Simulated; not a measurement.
Geometry relaxation of Al₄N₅ (part 1 of 2)

Al₄N₅ (slab, 9 atoms in the cell), computed with DFT PBE+D3(BJ), scalar-relativistic, plane waves, PAW, PAW set soft_1, spin-polarised.

The input holds or restrains some coordinates. Forces given for the steps count only the free coordinates. Figures and captions count atoms from 1; the log counts them from 0 in places.

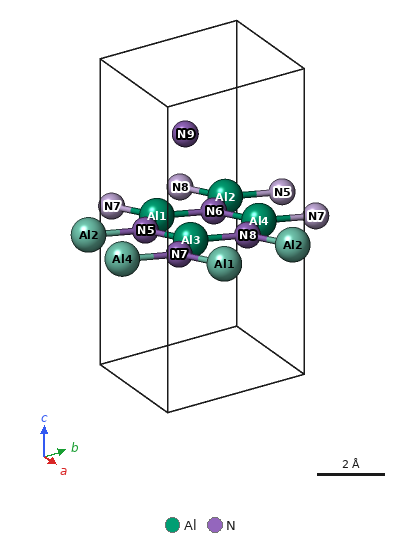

The input geometry (ball-and-stick view of the cell of the calculation, with the vacuum cut short, seen slightly off an axis; neighbours outside the cell are drawn fainter; atoms are numbered from 1 in the order of the input). An atom can appear more than once, as a periodic image.

### Input
```yaml
crystal:
  lattice:
    - [6.2421699814, 1.0e-10, 0.0]
    - [-3.1210849907, 5.4058777786, 0.0]
    - [0.0, 0.0, 15.5]
  atoms:
    - { symbol: Al, position: [0.1666666667, 0.3333333333, 0.2580645161] }
    - { symbol: Al, position: [0.1666666667, 0.8333333333, 0.2580645161] }
    - { symbol: Al, position: [0.6666666667, 0.3333333333, 0.2580645161] }
    - { symbol: Al, position: [0.6666666667, 0.8333333333, 0.2580645161] }
    - { symbol: "N", position: [0.3333333333, 0.1666666667, 0.2580645161] }
    - { symbol: "N", position: [0.3333333333, 0.6666666667, 0.2580645161] }
    - { symbol: "N", position: [0.8333333333, 0.1666666667, 0.2580645161] }
    - { symbol: "N", position: [0.8333333333, 0.6666666667, 0.2580645161] }
    - { symbol: "N", position: [0.25, 0.5, 0.4166390594], spin: 3.0 }
basis:
  ecutwfc: 420
kpoints:
  mp_grid: { grid: [6, 6, 1] }
hamiltonian:
  xc: pbe
  pseudopotentials: { kind: paw, paw: { folder: soft_1 } }
  dispersion: d3bj
scf:
  occupations: { method: gaussian, width: 0.05 }
output:
  forces: true
  eigenvalues: true
  populations: true
magnetization:
  spin_polarized: true
relax:
  adjacent_minimum: "off"
  f_tol: 0.025
  max_steps: 16
  constraints: [{ sites: [0, 1, 2, 3, 4, 5, 6, 7] }, { sites: [8], fix: xy }]
efield:
  axis: 3
  dipole_correction: true
  ramp_width: 0.04
```

Hardware: 1 thread of Intel Xeon @ 2.50GHz (Skylake/Cascade Lake), 32 GiB of memory available, shared host.

Launch command:
```bash
dft run input.yaml --threads 1 --pin off --max-ram 3072MiB --backend cpu --events-out ev --progress --plain --runs-dir out
```

### The program's output
```
Engine: dft, x86_64-unknown-linux-gnu
Pseudopotentials: kind: paw
Pseudopotential: Al, paw, valence charge 3, recommended cutoff 420 eV (normal), [file]
Pseudopotential: N, paw, valence charge 5, recommended cutoff 420 eV (normal), [file]
Functional definition: PBE
  parameter kappa = 0.804
  parameter beta = 0.06672455060314922
  exchange = pbe_x(kappa = kappa, mu = beta*pi^2/3)
  correlation = pbe_c(beta = beta)
Crystal: 9 atoms, lattice volume = 523.038 Å³
Basis set: ecut = 420 eV, 10251 PW (Γ), exchange–correlation on 90×90×216 points (8 copies of the dense FFT grid, shifted against one another)
Bands: 29, of which v1, the nominal top of the filled ones, is band 19 counted from 1 (18 counted from 0)
Symmetry: 2 space group operations
k-points: 13 of 36 (time reversal used)
Non-local potential: Al, projectors of the file, l = 0: 2, l = 1: 2, l = 2: 1
Non-local potential: N, projectors of the file, l = 0: 2, l = 1: 2, l = 2: 1
PAW form: soft (Blöchl's): semilocal exchange-correlation on the pseudo side does not see the compensation charge
PAW one-centre angular grid: Al, 110 points (default); XC on 64 Gauss nodes
PAW one-centre angular grid: N, 110 points (default); XC on 64 Gauss nodes
Initial density: superposition of atomic densities (neutral atoms: chi_scale 0, normalization atom)
Starting moments: Σ|m| = 3 μB on 1 of 9 sites
Initial wavefunctions: pseudopotential atomic-orbital guess
Functional: x = pbe(κ = 0.804, μ = 0.2195149727645171), c = pbe(β = 0.06672455060314922)
SCF iter   1: F=—  HF=-4088.139531 eV  |F-HF|=—  |Δ(HF+E_count)|=         —  Δρ=4.26e-2 (↑4.26e-2 ↓4.19e-2)  dr2=5.19e1  dr2_m=1.92e-2  M=3.000 μB ∫|m|=3.004 μB  β_m=0.30  ethr=3.10e-3  p=-0.000 e·Å  D=-1.02e-6 V/Å  ΔV_dip=0.00 eV  dr2_dipole=5.75e-3  V_vac-E_F(+/−)=7.62/7.62 eV  ⟨swp⟩=9.5  Hψ=4478  notcnv=0
efield: sawtooth ramp at fractional position 0.8174 (placed from the atoms, in the widest stretch of the axis that holds none; the zero of the levels goes with the place), width 0.0400; the density the first Hamiltonian is built on has a dipole p = -0.000 e·Å; the dipole correction subtracts the counter field D = -1.02e-6 V/Å, which shifts the + side's vacuum level by +0.00 eV against the − side's; the planar-averaged density in the ramp window peaks in size at 2.3e-6 e/Å³
preconditioner: auto → Resta (q_TF=auto, 1.755 Å⁻¹)  ε∞=1.7  [insulator: Δε(μ)=2.954 eV  Ē_g=10.723 eV  σ=0.050 eV  W_gap=1.00  n_scr=50 (ndim 8)  ℏωp=8.7 eV  f_vac=0.621  D(μ)=0.00/eV (n_scr^D=0)  ε∞_Penn≈1.7  vacuum switching on, ρ_ref=8.3e-3 e/Å³]
spin=Collinear: Resta preconditioning applied to the charge; magnetization (m = ρ↑ − ρ↓) channel mixes plain (no charge-response kernel on spin).
SCF iter   2: F=—  HF=-4074.069093 eV  |F-HF|=—  |Δ(HF+E_count)|=    1.41e1  Δρ=1.30e-2 (↑1.30e-2 ↓1.26e-2)  dr2=5.01e0  dr2_m=1.74e-2  M=3.000 μB ∫|m|=3.009 μB  β_m=0.30  ethr=3.10e-3  p=0.026 e·Å  D=9.03e-3 V/Å  ΔV_dip=-0.14 eV  dr2_dipole=2.01e-3  V_vac-E_F(+/−)=6.48/6.62 eV  ⟨swp⟩=3.5  Hψ=2088  notcnv=0  defer=113  κ⁻¹=1.0e0(r=1)
SCF iter   3: F=—  HF=-4072.887377 eV  |F-HF|=—  |Δ(HF+E_count)|=    1.18e0  Δρ=9.72e-3 (↑8.44e-3 ↓9.72e-3)  dr2=9.79e-1  dr2_m=2.52e-2  M=3.000 μB ∫|m|=3.016 μB  β_m=0.30  ethr=3.10e-3  p=-0.011 e·Å  D=-3.75e-3 V/Å  ΔV_dip=0.06 eV  dr2_dipole=9.01e-3  V_vac-E_F(+/−)=5.64/5.59 eV  ⟨swp⟩=2.9  Hψ=1615  notcnv=0  defer=105  κ⁻¹=8.5e-3(r=2)
SCF iter   4: F=—  HF=-4072.695877 eV  |F-HF|=—  |Δ(HF+E_count)|=   1.91e-1  Δρ=3.66e-3 (↑3.66e-3 ↓1.85e-3)  dr2=2.06e-1  dr2_m=1.34e-2  M=3.000 μB ∫|m|=3.017 μB  β_m=0.30  ethr=2.64e-3  p=-0.146 e·Å  D=-5.06e-2 V/Å  ΔV_dip=0.78 eV  dr2_dipole=6.70e-3  V_vac-E_F(+/−)=5.37/4.59 eV  ⟨swp⟩=3.5  Hψ=1641  notcnv=0  defer=102  κ⁻¹=2.1e-3(r=3)
SCF iter   5: F=—  HF=-4072.673620 eV  |F-HF|=—  |Δ(HF+E_count)|=   2.23e-2  Δρ=2.41e-3 (↑2.41e-3 ↓1.24e-3)  dr2=4.37e-2  dr2_m=1.05e-2  M=3.000 μB ∫|m|=3.022 μB  β_m=0.30  ethr=5.56e-4  p=-0.135 e·Å  D=-4.67e-2 V/Å  ΔV_dip=0.72 eV  dr2_dipole=1.34e-3  V_vac-E_F(+/−)=5.27/4.55 eV  ⟨swp⟩=2.6  Hψ=928  notcnv=0  defer=102  κ⁻¹=1.6e-4(r=4)
SCF iter   6: F=—  HF=-4072.678601 eV  |F-HF|=—  |Δ(HF+E_count)|=   4.98e-3  Δρ=1.41e-3 (↑1.32e-3 ↓1.41e-3)  dr2=2.67e-3  dr2_m=8.27e-3  M=3.000 μB ∫|m|=3.026 μB  β_m=0.30  ethr=1.18e-4  p=-0.126 e·Å  D=-4.35e-2 V/Å  ΔV_dip=0.67 eV  dr2_dipole=2.30e-4  V_vac-E_F(+/−)=5.23/4.55 eV  ⟨swp⟩=3.2  Hψ=1295  notcnv=0  defer=106  κ⁻¹=2.6e-5(r=5)
SCF iter   7: F=—  HF=-4072.684907 eV  |F-HF|=—  |Δ(HF+E_count)|=   6.31e-3  Δρ=1.21e-3 (↑8.71e-4 ↓1.21e-3)  dr2=3.34e-3  dr2_m=4.93e-3  M=3.000 μB ∫|m|=3.029 μB  β_m=0.30  ethr=7.22e-6  p=-0.136 e·Å  D=-4.69e-2 V/Å  ΔV_dip=0.73 eV  dr2_dipole=2.41e-4  V_vac-E_F(+/−)=5.25/4.53 eV  ⟨swp⟩=2.2  Hψ=1115  notcnv=0  defer=106  κ⁻¹=6.1e-6(r=6)
SCF iter   8: F=—  HF=-4072.686689 eV  |F-HF|=—  |Δ(HF+E_count)|=   1.78e-3  Δρ=7.59e-4 (↑6.74e-4 ↓7.59e-4)  dr2=1.31e-4  dr2_m=2.45e-3  M=3.000 μB ∫|m|=3.032 μB  β_m=1.20  ethr=7.22e-6  p=-0.146 e·Å  D=-5.04e-2 V/Å  ΔV_dip=0.78 eV  dr2_dipole=2.54e-6  V_vac-E_F(+/−)=5.30/4.52 eV  ⟨swp⟩=2.2  Hψ=1049  notcnv=0  defer=106
Mixer restart at iter 8: flushing history
spin-set hold released at iteration 8 (site moments contracting): the magnetisation degrees of freedom join the quasi-Newton model from the next iteration; the mixer history was flushed
SCF iter   9: F=—  HF=-4072.689512 eV  |F-HF|=—  |Δ(HF+E_count)|=   2.82e-3  Δρ=2.78e-4 (↑8.36e-5 ↓2.78e-4)  dr2=9.15e-4  dr2_m=9.08e-5  M=3.000 μB ∫|m|=3.041 μB  β_m=0.35  ethr=3.53e-7  p=-0.147 e·Å  D=-5.07e-2 V/Å  ΔV_dip=0.79 eV  dr2_dipole=1.12e-4  V_vac-E_F(+/−)=5.32/4.54 eV  ⟨swp⟩=3.0  Hψ=1535  notcnv=0  defer=106
density mixer auto → msr1: gapped (density of states about μ 0.17 of a free-electron gas's, 50 screened modes)
SCF iter  10: F=—  HF=-4072.689463 eV  |F-HF|=—  |Δ(HF+E_count)|=   4.95e-5  Δρ=1.35e-4 (↑1.35e-4 ↓8.01e-5)  dr2=1.08e-4  dr2_m=2.71e-5  M=3.000 μB ∫|m|=3.041 μB  β_m=0.44  ethr=3.53e-7  p=-0.153 e·Å  D=-5.28e-2 V/Å  ΔV_dip=0.82 eV  dr2_dipole=5.91e-7  V_vac-E_F(+/−)=5.34/4.52 eV  ⟨swp⟩=2.1  Hψ=1131  notcnv=0  defer=106
SCF iter  11: F=—  HF=-4072.689516 eV  |F-HF|=—  |Δ(HF+E_count)|=   5.27e-5  Δρ=5.57e-5 (↑5.57e-5 ↓5.14e-5)  dr2=4.99e-5  dr2_m=5.96e-6  M=3.000 μB ∫|m|=3.043 μB  β_m=0.53  ethr=2.92e-7  p=-0.153 e·Å  D=-5.30e-2 V/Å  ΔV_dip=0.82 eV  dr2_dipole=3.38e-6  V_vac-E_F(+/−)=5.34/4.52 eV  ⟨swp⟩=2.0  Hψ=1130  notcnv=0  defer=106
SCF iter  12: F=-4072.689554 eV  HF=-4072.689557 eV  |F-HF|=2.55e-6  |Δ(HF+E_count)|=   4.15e-5  Δρ=2.50e-5 (↑2.50e-5 ↓1.04e-5)  dr2=4.83e-6  dr2_m=8.37e-7  M=3.000 μB ∫|m|=3.043 μB  ethr=4.22e-8  p=-0.154 e·Å  D=-5.33e-2 V/Å  ΔV_dip=0.83 eV  dr2_dipole=1.03e-7  V_vac-E_F(+/−)=5.35/4.52 eV  ⟨swp⟩=16.7  Hψ=5463  notcnv=0
SCF 1 converged in 12 iterations: F = -4072.689554 eV  dr2 = 4.83e-6
  greatest PAW one-centre occupation: 0.863 electrons in one spin orbital (limit 2), on the N atom at site 8 (counted from 0), in its partial waves of l = 0
relax step   1: F+E_penalty+E_count = -4072.68955447 eV  Δ(F+E_penalty+E_count) = +0.000e0 eV  max|allowed force component| = 4.524e-2 eV/Å  Δτ_max = 0.0000 Å  (12 SCF iters, dr2 threshold 1.56e-5 eV, accepted)
Initial density: handed on by an earlier stage of this run
Starting moments: Σ|m| = 3 μB on 1 of 9 sites; this step starts from the density that it was given
Initial wavefunctions: those handed on with the density
iter 1 solved again at ethr=1.10e-6 eV; its pass at ethr=3.10e-3 eV (dr2=4.06e-4 eV) is discarded
SCF iter   1: F=—  HF=-4072.690121 eV  |F-HF|=—  |Δ(HF+E_count)|=         —  Δρ=2.56e-4 (↑1.88e-4 ↓2.56e-4)  dr2=4.00e-4  dr2_m=1.31e-4  M=3.000 μB ∫|m|=3.042 μB  β_m=1.20  ethr=1.10e-6  p=-0.154 e·Å  D=-5.33e-2 V/Å  ΔV_dip=0.83 eV  dr2_dipole=2.69e-5  V_vac-E_F(+/−)=5.35/4.53 eV  ⟨swp⟩=1.5  Hψ=2277  notcnv=0  defer=110
efield: sawtooth ramp at fractional position 0.8174 (handed on by an earlier solve), width 0.0400; the density the first Hamiltonian is built on has a dipole p = -0.154 e·Å; the dipole correction subtracts the counter field D = -5.33e-2 V/Å, which shifts the + side's vacuum level by +0.83 eV against the − side's; the planar-averaged density in the ramp window peaks in size at 2.8e-6 e/Å³
preconditioner: auto → Resta (q_TF=auto, 1.755 Å⁻¹)  ε∞=1.9  [insulator: Δε(μ)=1.379 eV  Ē_g=10.287 eV  σ=0.050 eV  W_gap=1.00  n_scr=50 (ndim 8)  ℏωp=9.9 eV  f_vac=0.669  D(μ)=0.00/eV (n_scr^D=0)  ε∞_Penn≈1.9  vacuum switching on, ρ_ref=7.7e-3 e/Å³]
spin=Collinear: Resta preconditioning applied to the charge; magnetization (m = ρ↑ − ρ↓) channel mixes plain (no charge-response kernel on spin).
SCF iter   2: F=—  HF=-4072.690244 eV  |F-HF|=—  |Δ(HF+E_count)|=   1.24e-4  Δρ=9.38e-5 (↑9.07e-5 ↓9.38e-5)  dr2=6.88e-5  dr2_m=2.93e-6  M=3.000 μB ∫|m|=3.043 μB  β_m=1.20  ethr=1.08e-6  p=-0.156 e·Å  D=-5.41e-2 V/Å  ΔV_dip=0.84 eV  dr2_dipole=9.52e-7  V_vac-E_F(+/−)=5.36/4.52 eV  ⟨swp⟩=2.0  Hψ=1032  notcnv=0  defer=110  κ⁻¹=1.0e0(r=1)
density mixer auto → broyden: gapped, where msr1 would fit the directions that read negative (density of states about μ 0.16 of a free-electron gas's, 50 screened modes)
SCF iter   3: F=—  HF=-4072.690250 eV  |F-HF|=—  |Δ(HF+E_count)|=   5.84e-6  Δρ=5.93e-5 (↑5.93e-5 ↓5.59e-5)  dr2=2.21e-5  dr2_m=4.65e-7  M=3.000 μB ∫|m|=3.043 μB  β_m=1.20  ethr=1.86e-7  p=-0.157 e·Å  D=-5.43e-2 V/Å  ΔV_dip=0.84 eV  dr2_dipole=4.36e-7  V_vac-E_F(+/−)=5.36/4.51 eV  ⟨swp⟩=2.1  Hψ=747  notcnv=0  defer=110  κ⁻¹=7.3e-2(r=2)
SCF iter   4: F=—  HF=-4072.690255 eV  |F-HF|=—  |Δ(HF+E_count)|=   4.63e-6  Δρ=3.82e-5 (↑3.50e-5 ↓3.82e-5)  dr2=8.00e-6  dr2_m=1.10e-7  M=3.000 μB ∫|m|=3.043 μB  β_m=1.20  ethr=5.97e-8  p=-0.157 e·Å  D=-5.42e-2 V/Å  ΔV_dip=0.84 eV  dr2_dipole=2.56e-10  V_vac-E_F(+/−)=5.36/4.52 eV  ⟨swp⟩=1.5  Hψ=770  notcnv=0  defer=110  κ⁻¹=1.8e-2(r=3)
SCF iter   5: F=—  HF=-4072.690259 eV  |F-HF|=—  |Δ(HF+E_count)|=   4.29e-6  Δρ=1.36e-5 (↑1.22e-5 ↓1.36e-5)  dr2=1.30e-6  dr2_m=2.98e-8  M=3.000 μB ∫|m|=3.043 μB  β_m=1.20  ethr=2.16e-8  p=-0.156 e·Å  D=-5.41e-2 V/Å  ΔV_dip=0.84 eV  dr2_dipole=4.77e-8  V_vac-E_F(+/−)=5.36/4.52 eV  ⟨swp⟩=2.2  Hψ=835  notcnv=0  defer=110  κ⁻¹=2.2e-3(r=4)
SCF iter   6: F=—  HF=-4072.690260 eV  |F-HF|=—  |Δ(HF+E_count)|=   6.02e-7  Δρ=4.95e-6 (↑4.50e-6 ↓4.95e-6)  dr2=2.24e-7  dr2_m=2.89e-9  M=3.000 μB ∫|m|=3.043 μB  β_m=1.20  ethr=3.51e-9  p=-0.157 e·Å  D=-5.42e-2 V/Å  ΔV_dip=0.84 eV  dr2_dipole=1.07e-11  V_vac-E_F(+/−)=5.36/4.52 eV  ⟨swp⟩=2.5  Hψ=995  notcnv=0  defer=110  κ⁻¹=3.4e-4(r=5)
iter 7 did not close the SCF: its close was put off until two iterations running show no level that it waits for move by more than its bar (scf_convergence_deferred on its scf_iter line)
SCF iter   7: F=-4072.690260 eV  HF=-4072.690260 eV  |F-HF|=1.14e-8  |Δ(HF+E_count)|=   7.06e-8  Δρ=1.47e-6 (↑1.47e-6 ↓1.25e-6)  dr2=2.43e-8  dr2_m=7.86e-10  M=3.000 μB ∫|m|=3.043 μB  β_m=1.20  ethr=2.70e-10  p=-0.157 e·Å  D=-5.42e-2 V/Å  ΔV_dip=0.84 eV  dr2_dipole=8.20e-10  V_vac-E_F(+/−)=5.36/4.52 eV  ⟨swp⟩=10.7  Hψ=3625  notcnv=0  κ⁻¹=1.0e-4(r=6)
iter 8 did not close the SCF: its close was put off until two iterations running show no level that it waits for move by more than its bar (scf_convergence_deferred on its scf_iter line)
SCF iter   8: F=-4072.690260 eV  HF=-4072.690260 eV  |F-HF|=3.12e-9  |Δ(HF+E_count)|=   1.49e-8  Δρ=5.87e-7 (↑5.73e-7 ↓5.87e-7)  dr2=2.98e-9  dr2_m=3.21e-11  M=3.000 μB ∫|m|=3.043 μB  β_m=1.20  ethr=6.57e-11  p=-0.157 e·Å  D=-5.42e-2 V/Å  ΔV_dip=0.84 eV  dr2_dipole=5.36e-12  V_vac-E_F(+/−)=5.36/4.52 eV  ⟨swp⟩=4.3  Hψ=2425  notcnv=0  κ⁻¹=4.8e-6(r=7)
SCF iter   9: F=-4072.690260 eV  HF=-4072.690260 eV  |F-HF|=9.41e-10  |Δ(HF+E_count)|=   2.71e-9  Δρ=3.19e-7 (↑3.09e-7 ↓3.19e-7)  dr2=6.86e-10  dr2_m=1.37e-11  M=3.000 μB ∫|m|=3.043 μB  ethr=8.07e-12  p=-0.157 e·Å  D=-5.42e-2 V/Å  ΔV_dip=0.84 eV  dr2_dipole=1.02e-11  V_vac-E_F(+/−)=5.36/4.52 eV  ⟨swp⟩=2.0  Hψ=2263  notcnv=0
SCF 2 converged in 9 iterations: F = -4072.690260 eV  dr2 = 6.86e-10
relax step   2: F+E_penalty+E_count = -4072.69025959 eV  Δ(F+E_penalty+E_count) = -7.051e-4 eV  max|allowed force component| = 2.663e-2 eV/Å  Δτ_max = 0.0193 Å  (9 SCF iters, accepted)
```
